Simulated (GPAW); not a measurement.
# C K-edge XANES of ZnNi3C (Pm-3m), part 2 of 3

Aim: the near-edge shape at the C K edge of ZnNi3C (Pm-3m), and what the core hole does to it.

GPAW 26.7.0; X-ray absorption from dipole matrix elements to empty bands, plane-wave PAW LDA.

So far. Step 2 (Ground state of the crystal): The mesh shows no gap, so the system is treated as a metal and the core electron is put at the Fermi level (neutral cell). Step 3 (Spectrum without a core hole, C atom 5): Main maxima below 24 eV (height): 0.8 eV (1.35), 2.4 eV (1.02), 4.4 eV (2.19), 9.1 eV (1.53) and 17.3 eV (1.60). A K edge sees empty p states; the first features are C p mixed into the empty d states of the Ni neighbours, and the broad ones above probably into the cations' higher empty bands.

**5. Spectrum with XCH, C atom 5**

The holes are 5.3 Å apart. In GPAW the data set carries the hole's charge, so charge=0 means a charged cell and charge=-1 a neutral one. The excited electron is kept in the cell, where it fills the lowest empty states and screens the hole. After the field has converged, empty bands are computed with the density fixed and the dipole matrix elements are summed.

File xas.py:

```python
import numpy as np
from ase import Atoms
from ase.parallel import parprint, paropen
from gpaw import GPAW, PW, FermiDirac, Mixer, MixerDif, setup_paths
from gpaw.test import gen
setup_paths.insert(0, '.')
gen('C', name='fch1s', xcname='LDA', corehole=(1, 0, 1), write_xml=True)
from gpaw.mpi import world
world.barrier()

atoms = Atoms('Zn2Ni6C2',
    cell=[[3.766253, 0, 3.766253],
     [0, 3.766253, 3.766253],
     [0, -3.766253, 3.766253]],
    scaled_positions=[[0, 0, 0],
     [0, 0.5, 0.5],
     [0.5, 0, 0],
     [0.5, 0.5, 0.5],
     [0.5, 0, 0.5],
     [0.5, 0.5, 0],
     [0, 0.5, 0],
     [0, 0, 0.5],
     [0.5, 0.25, 0.75],
     [0.5, 0.75, 0.25]],
    magmoms=[0.0, 0.0, 2.0, 2.0, 2.0, 2.0, 2.0, 2.0, 0.0, 0.0],
    pbc=True)
atoms.calc = calc = GPAW(legacy_gpaw=True, mode=PW(430, force_complex_dtype=True), xc='LDA', setups={8: 'fch1s'},
    kpts={'size': (7, 7, 7), 'gamma': True}, occupations=FermiDirac(0.1),
    charge=-1, mixer=MixerDif(0.05, 8, 50), maxiter=150,
    convergence={'density': 0.0001, 'eigenstates': 1e-6}, txt='scf.txt')
energy = atoms.get_potential_energy() + calc.get_reference_energy()
ef = calc.get_fermi_level()
out = dict(energy=energy, fermi=ef, forces=atoms.get_forces().tolist(), magmoms=atoms.get_magnetic_moments().tolist())
parprint(f'all-electron energy {energy:.4f} eV, Fermi level {ef:.4f} eV')
ev = np.array([[calc.get_eigenvalues(k, s) for k in range(len(calc.get_ibz_k_points()))] for s in range(calc.get_number_of_spins())])
out['homo'], out['lumo'], out['counts'] = ev[ev < ef].max(), ev[ev > ef].min(), sorted(set((ev < ef).sum((0, 2)).tolist()))
out['filled'] = (ev[:, 0] < ef).sum(1).tolist()

from ase.units import Ha
from gpaw.xas import dipole_matrix_elements
nb = int(calc.get_number_of_electrons() / 2) + 97
top, nb = nb, nb + 8 + nb // 12
nscf = calc.fixed_density(kpts={'size': (8, 8, 8), 'gamma': True}, nbands=nb,
    convergence={'bands': top, 'eigenstates': 5e-3}, maxiter=60, txt='nscf.txt')
cell = atoms.cell.array
ops = [cell.T @ U.T @ np.linalg.inv(cell.T) for U in nscf.wfs.kd.symmetry.op_scc]
E = np.arange(-6, 34, 0.1)
fwhm = np.interp(E, [4, 25], [0.9, 3.5])
Y, X, zero, highest = 0, 0, 1e9, 1e9
for spin in range(nscf.get_number_of_spins()):
    wfs = nscf.wfs
    mine = wfs.bd.get_slice()  # this rank's bands
    A = dipole_matrix_elements(wfs.setups[8])
    eps = np.zeros((wfs.kd.nibzkpts, nb))
    d = np.zeros((3, A.shape[1], wfs.kd.nibzkpts, nb), complex)
    for kpt in wfs.kpt_u:
        if kpt.s == spin and 8 in kpt.P_ani:
            eps[kpt.k, mine] = kpt.eps_n * Ha
            d[:, :, kpt.k, mine] = (kpt.weight * wfs.nspins / 2) ** 0.5 * np.inner(A, kpt.P_ani[8])
    world.sum(eps)
    world.sum(d)
    T = np.einsum('amkn,bmkn->abkn', d, d.conj()).real
    T = sum(np.einsum('ai,ijkn,bj->abkn', R, T, R) for R in ops) / len(ops)
    empty = eps > ef
    zero, highest = min(zero, eps[empty].min()), min(highest, eps[:, top - 1].min())
    lines = [(eps, T, empty)] if spin == 0 else lines + [(eps, T, empty)]
for eps, T, empty in lines:
    f = np.einsum('aakn->akn', T).reshape(3, -1)
    x = eps.ravel() - zero
    w = np.interp(x, E, fwhm) / 2.35482
    g = np.exp(-0.5 * ((E[:, None] - x) / w) ** 2) / (w * (2 * np.pi) ** 0.5)
    Y = Y + (f * empty.ravel()) @ g.T
    X = X + (f * ~empty.ravel()) @ g.T
out.update(E=E.round(2).tolist(), xas=Y.tolist(), xes=X.tolist(), zero=zero, valid=highest - zero, nk=len(eps), nb=nb)
for i in range(0, len(E), 10):
    parprint(f'{E[i]:7.2f}', *(f'{v:10.3e}' for v in Y[:, i]))
import json
with paropen('out.json', 'w') as f:
    json.dump(out, f)
```

Launch:

```
OMP_NUM_THREADS=1 mpirun -n 4 gpaw python xas.py
```

Numbers of over 12 decimals in the logs are rounded to 6 here.

The log of the run:

```text
Input parameters:
  charge: -1
  convergence: {density: 0.0001,
                eigenstates: 1e-06}
  kpts: {gamma: True,
         size: (7, 7, 7)}
  maxiter: 150
  mixer: {backend: pulay,
          beta: 0.05,
          method: difference,
          nmaxold: 8,
          weight: 50}
  mode: {ecut: 430.0,
         force_complex_dtype: True,
         name: pw}
  occupations: {fixmagmom: False,
                name: fermi-dirac,
                width: 0.1}
  setups: {8: fch1s}

Initialize ...

[... PAW data sets ...]

Reference energy: -347115.492703  # eV

Spin-polarized calculation.
Initial magnetic moment: 12.000000

[... convergence settings ...]
Symmetries present (total): 24
  [... symmetry matrices ...]

343 k-points: 7 x 7 x 7 Monkhorst-Pack grid
20 k-points in the irreducible part of the Brillouin zone
       k-points in crystal coordinates                weights
   0:     0.00000000    0.00000000    0.00000000          1/343
   1:     0.14285714    0.14285714    0.00000000          8/343
   2:     0.14285714    0.14285714    0.14285714          6/343
   3:     0.28571429    0.14285714    0.14285714         12/343
   4:     0.28571429    0.28571429    0.00000000          8/343
   5:     0.28571429    0.28571429    0.14285714         24/343
   6:     0.28571429    0.28571429    0.28571429          6/343
   7:     0.42857143   -0.28571429   -0.28571429         12/343
   8:     0.42857143    0.28571429   -0.42857143         24/343
   9:     0.42857143    0.28571429   -0.28571429         24/343
          ...
  19:     0.42857143    0.42857143    0.42857143          6/343

Wave functions: Plane wave expansion
  Cutoff energy: 430.000 eV
  Number of coefficients (min, max): 2109, 2185
  Pulay-stress correction: 0.000000 eV/Ang^3 (de/decut=0.000000)
  Using FFTW library
  Wavefunction extrapolation:
    Improved wavefunction reuse through dual PAW basis

Occupation numbers: Fermi-Dirac:
  width: 0.1000  # eV

Eigensolver
   Davidson(niter=2)

Densities:
  Coarse grid: 27*27*27 grid
  Fine grid: 54*54*54 grid
  Total Charge: 0.000000

Density mixing:
  Method: difference
  Backend: pulay
  Linear mixing parameter: 0.05
  old densities: 8
  Width of damping distribution: 1.1
  Damping of long wavelength oscillations: 50

[... Hamiltonian set-up ...]
Number of atoms: 10
Number of atomic orbitals: 98
Number of bands in calculation: 89
Number of valence electrons: 129
Bands to converge: occupied

... initialized

Initializing position-dependent things.

Density initialized from atomic densities
Creating initial wave functions:
  89 bands from LCAO basis set

              C
             Ni
            C Ni
        Zn
         Ni
            Ni
             Ni
       Ni
        Zn

Atomic positions and initial magnetic moments

Positions:
   0 Zn     0.000000    0.000000    0.000000    ( 0.0000,  0.0000,  0.0000)
   1 Zn     0.000000    0.000000    3.766253    ( 0.0000,  0.0000,  0.0000)
   2 Ni     1.883126    0.000000    1.883126    ( 0.0000,  0.0000,  2.0000)
   3 Ni     1.883126    0.000000    5.649380    ( 0.0000,  0.0000,  2.0000)
   4 Ni     1.883126   -1.883126    3.766253    ( 0.0000,  0.0000,  2.0000)
   5 Ni     1.883126    1.883126    3.766253    ( 0.0000,  0.0000,  2.0000)
   6 Ni     0.000000    1.883126    1.883126    ( 0.0000,  0.0000,  2.0000)
   7 Ni     0.000000   -1.883126    1.883126    ( 0.0000,  0.0000,  2.0000)
   8 C      1.883126   -1.883126    5.649380    ( 0.0000,  0.0000,  0.0000)
   9 C      1.883126    1.883127    5.649379    ( 0.0000,  0.0000,  0.0000)

Unit cell:
           periodic     x           y           z      points  spacing
  1. axis:    yes    3.766253    0.000000    3.766253    27     0.1395
  2. axis:    yes    0.000000    3.766253    3.766253    27     0.1611
  3. axis:    yes    0.000000   -3.766253    3.766253    27     0.1611

  Lengths:   5.326286   5.326286   5.326286
[...]
iter:   8   -97.001065   -2.71  -2.29    -0.0902
iter:   9   -97.086833   -3.12  -2.31    -0.3062
iter:  10   -96.940353   -3.33  -2.26    -0.3938
iter:  11   -96.897840   -3.50  -2.52    -0.4662
iter:  12   -96.892943c  -4.07  -2.95    -0.4773
iter:  13   -96.891868c  -4.47  -3.78    -0.5039
iter:  14   -96.891596c  -5.68  -3.63    -0.5054
iter:  15   -96.891665c  -4.93  -4.07c   -0.5116
iter:  16   -96.891470c  -5.42  -3.79    -0.5178
iter:  17   -96.891519c  -5.83  -4.57c   -0.5189
iter:  18   -96.891460c  -6.56c -4.47c   -0.5247

Converged after 18 iterations.

Dipole moment: (-0.000000, 0.026396, 0.000000) |e|*Ang

Total magnetic moment: (0.000000, 0.000000, -0.524659)
Local magnetic moments:
   0 Zn ( 0.000000,  0.000000,  0.003923)
   1 Zn ( 0.000000,  0.000000,  0.003923)
   2 Ni ( 0.000000,  0.000000, -0.047970)
   3 Ni ( 0.000000,  0.000000, -0.047970)
   4 Ni ( 0.000000,  0.000000, -0.047970)
   5 Ni ( 0.000000,  0.000000, -0.047970)
   6 Ni ( 0.000000,  0.000000, -0.047970)
   7 Ni ( 0.000000,  0.000000, -0.047970)
   8 C  ( 0.000000,  0.000000, -0.233766)
   9 C  ( 0.000000,  0.000000, -0.005161)

Energy contributions relative to reference atoms: (reference = -347115.492703)

Kinetic:        +65.133011
Potential:      -52.871152
External:        +0.000000
XC:            -109.165610
Entropy (-ST):   -0.228145
Local:           +0.126365
SIC:             +0.000000
--------------------------
Free energy:    -97.005532
Extrapolated:   -96.891460

Spin contamination: 0.398940 electrons
Showing only first 2 kpts
                      Up                     Down
 Kpt  Band  Eigenvalues  Occupancy  Eigenvalues  Occupancy
  0    62      7.38129    0.99833      7.31734    0.99912
  0    63      7.38129    0.99833      7.31734    0.99912
  0    64      7.38129    0.99833      7.31734    0.99912
  0    65      7.59544    0.98592      7.54625    0.99134

  1    62      7.42455    0.99742      7.32188    0.99907
  1    63      7.54756    0.99123      7.49768    0.99466
  1    64      7.68817    0.96516      7.64088    0.97800
  1    65      7.68817    0.96516      7.64088    0.97800

Fermi level: 8.02032

No gap
No difference between direct/indirect transitions

Forces in eV/Ang:
  0 Zn   -0.00000   -0.00000    0.00000
  1 Zn    0.00000    0.00000    0.00000
  2 Ni   -0.00000   -0.13724    0.00000
  3 Ni   -0.00000    0.13724    0.00000
  4 Ni   -0.00000   -0.00000   -0.13724
  5 Ni   -0.00000    0.00000    0.13724
  6 Ni   -0.13724   -0.00000   -0.00000
  7 Ni    0.13724   -0.00000   -0.00000
  8 C     0.00000    0.00000    0.00000
  9 C     0.00000    0.00000    0.00000
Scalar-relativistic atomic LDA calculation for C (Carbon, Z=6)
Core hole in 1s state (1s occupation: 1.0)
300 radial gridpoints.
|------------------------------------------------|
|------------------------------------------------|
[... the atom generator's iteration count ...]

Energy contributions:
-------------------------
Kinetic:      +26.191319
XC:            -3.250568
Potential:    -49.301465
-------------------------
Total:        -26.360713

state      eigenvalue         ekin         rmax
-----------------------------------------------
1s^1.0 :   -12.242791    17.075241        0.169
2s^2.0 :    -1.088966     2.357774        1.067
2p^2.0 :    -0.788324     2.200265        0.916
-----------------------------------------------
(units: Bohr and Hartree)

Generating PAW setup
Kinetic energy of the core from tauc = 17.083225
Cutoffs:
rc(s)=1.200
rc(p)=1.200
rc(d)=1.200
rc(vbar)=1.080
rc(comp)=1.200
rc(nct)=1.200

Kinetic energy of the core states: 17.075241
Charge: 1.0
Core electrons: 1.0
Valence electrons: 4.0
Pseudo-core charge: 0.009839
Shape function alpha=6.944
Pseudo-electron charge 3.948111
state    eigenvalue         norm
--------------------------------
2s(2) :    -1.088966     1.079442
*s    :    -0.088966
2p(2) :    -0.788324     0.889693
*p    :     0.211676
*d    :     0.000000
--------------------------------

Diagonalizing with gridspacing h=0.050

state   all-electron     PAW
-------------------------------
2s:      -1.088966    -1.089850
2p:      -0.788324    -0.789871
*d:                   -0.068511
*f:                   -0.014334
-------------------------------
all-electron energy -347212.3842 eV, Fermi level 8.0203 eV
  -6.00  1.583e-58  1.583e-58  1.583e-58
  -5.00  3.819e-42  3.819e-42  3.819e-42
  -4.00  1.010e-28  1.010e-28  1.010e-28
  -3.00  2.999e-18  2.999e-18  2.999e-18
  -2.00  1.062e-10  1.062e-10  1.062e-10
  -1.00  5.242e-06  5.242e-06  5.242e-06
  -0.00  5.554e-04  5.554e-04  5.554e-04
[...]
31.00  2.785e-04  2.785e-04  2.785e-04
  32.00  2.486e-04  2.486e-04  2.486e-04
  33.00  2.337e-04  2.337e-04  2.337e-04
```

It took 2.8 min on 4 MPI ranks of Intel Xeon Platinum 8488C (Sapphire Rapids), shared host; peak memory 0.65 GiB; 11 min of CPU time.

The C K spectrum, C atom 5, excited-electron core hole (neutral cell) (energy from the lowest empty level; intensity scaled to a mean of 1 over the first 20 eV):

| E (eV) | intensity |
| --- | --- |
| -2.0 | 0.00 |
| -0.5 | 0.22 |
| 1.0 | 1.19 |
| 2.5 | 1.00 |
| 4.0 | 2.24 |
| 5.5 | 0.63 |
| 7.0 | 0.81 |
| 8.5 | 1.50 |
| 10.0 | 0.55 |
| 11.5 | 0.44 |
| 13.0 | 0.56 |
| 14.5 | 0.88 |
| 16.0 | 1.52 |
| 17.5 | 1.18 |
| 19.0 | 0.55 |
| 20.5 | 0.53 |
| 22.0 | 0.54 |
| 23.5 | 0.56 |
| 25.0 | 0.55 |
| 26.5 | 0.48 |
| 28.0 | 0.51 |
| 29.5 | 0.59 |
| 31.0 | 0.55 |

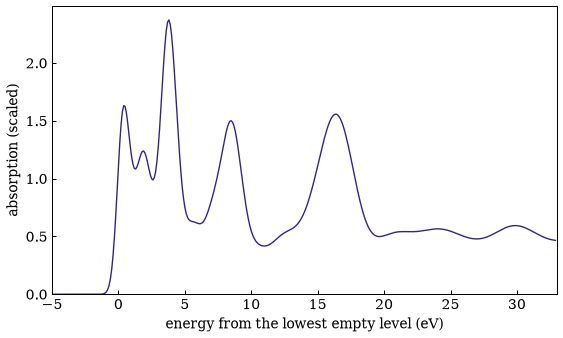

The C K edge, C atom 5, excited-electron core hole (neutral cell): main maxima at 0.4, 3.8 and 16.4 eV.

Main maxima below 24 eV (height): 0.4 eV (1.63), 1.9 eV (1.24), 3.8 eV (2.37), 8.5 eV (1.50) and 16.4 eV (1.56). 

The total-energy difference is 279.78 eV.

**6. Spectrum with FCH, C atom 5**

The holes are 5.3 Å apart. In GPAW the data set carries the hole's charge, so charge=0 means a charged cell and charge=-1 a neutral one. The excited electron is left out and a uniform background balances the charge. After the field has converged, empty bands are computed with the density fixed and the dipole matrix elements are summed.

Changed against the first core-hole run: core hole to FCH.

xas.py, as its differences from that of step 5:

```diff
@@ -28,3 +28,3 @@
     kpts={'size': (7, 7, 7), 'gamma': True}, occupations=FermiDirac(0.1),
-    charge=-1, mixer=MixerDif(0.05, 8, 50), maxiter=150,
+    charge=0, mixer=MixerDif(0.05, 8, 50), maxiter=150,
     convergence={'density': 0.0001, 'eigenstates': 1e-6}, txt='scf.txt')
```

The log of the run:

```text
Input parameters:
  convergence: {density: 0.0001,
                eigenstates: 1e-06}
  kpts: {gamma: True,
         size: (7, 7, 7)}
  maxiter: 150
  mixer: {backend: pulay,
          beta: 0.05,
          method: difference,
          nmaxold: 8,
          weight: 50}
  mode: {ecut: 430.0,
         force_complex_dtype: True,
         name: pw}
  occupations: {fixmagmom: False,
                name: fermi-dirac,
[...]
2s:      -1.088966    -1.089850
2p:      -0.788324    -0.789871
*d:                   -0.068511
*f:                   -0.014334
-------------------------------
all-electron energy -347220.2232 eV, Fermi level 7.7026 eV
  -6.00  8.765e-59  8.765e-59  8.765e-59
  -5.00  2.451e-42  2.451e-42  2.451e-42
  -4.00  7.564e-29  7.564e-29  7.564e-29
  -3.00  2.611e-18  2.611e-18  2.611e-18
[...]
32.00  2.586e-04  2.586e-04  2.586e-04
  33.00  2.365e-04  2.365e-04  2.365e-04
[key lines of the parts left out:]
Converged after 15 iterations.
Dipole moment: (0.000000, 0.036457, 0.000000) |e|*Ang
Free energy:   -104.864447
Fermi level: 7.70261
```

Wall time 2.5 min (4 MPI ranks); peak memory 0.66 GiB.

```
E (eV)  first run  this run
  -2.0       0.00      0.00
  -1.0       0.01      0.01
   0.0       1.10      1.12
   1.0       1.19      1.26
   2.0       1.22      1.20
   3.0       1.27      1.02
   4.0       2.24      2.30
   5.0       0.75      1.04
   6.0       0.61      0.62
   7.0       0.81      0.69
   8.0       1.34      1.13
   9.0       1.27      1.42
  10.0       0.55      0.70
  11.0       0.42      0.42
  12.0       0.49      0.45
  13.0       0.56      0.54
  14.0       0.71      0.63
  15.0       1.11      0.94
  16.0       1.52      1.40
  17.0       1.42      1.50
  18.0       0.90      1.08
  19.0       0.55      0.62
  20.0       0.51      0.50
  21.0       0.54      0.53
  22.0       0.54      0.54
  23.0       0.55      0.54
  24.0       0.57      0.55
  25.0       0.55      0.55
  26.0       0.50      0.51
  27.0       0.48      0.48
  28.0       0.51      0.48
  29.0       0.57      0.54
  30.0       0.59      0.58
  31.0       0.55      0.57
  32.0       0.49      0.51
```

Against the first run the r.m.s. difference is 14 %. A shift of +0.2 eV leaves 9 %. The highest intensity below 16 eV goes from 3.8 eV (2.37) to 4.0 eV (2.30).

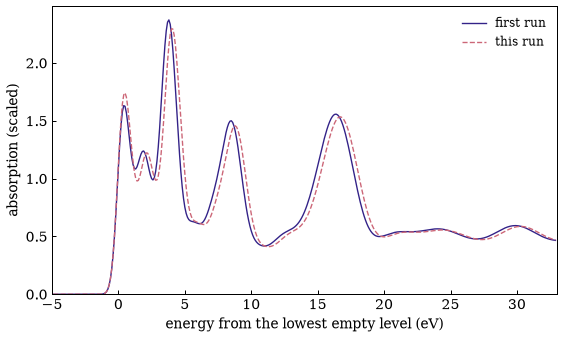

The effect of the change (core hole to FCH).

The photon energy of the zero moves by -0.13 eV.

(Part 2 of 3 ends here.)

[Banner, clock and machine lines of the logs are left out without a mark of their own.]

[Logs are printed without paths, hosts, clocks, repeated set-up lines and the standing remarks that a program may print on its own settings, such as how far it seeks lower states.]

[Hosts, paths, dates, database ids (printed as entryN), source tags and the programs' standing remarks are cut or masked in the printed files.]

[Lists of maxima count a maximum above −3 eV only where it reaches 4 % of the highest in the window and stands out from its surroundings by 2 % of it (1.5 % where it reaches 55 %); shoulders and weaker maxima are passed over, and of the rest the first, up to two pre-edge ones and the few strongest are named.]
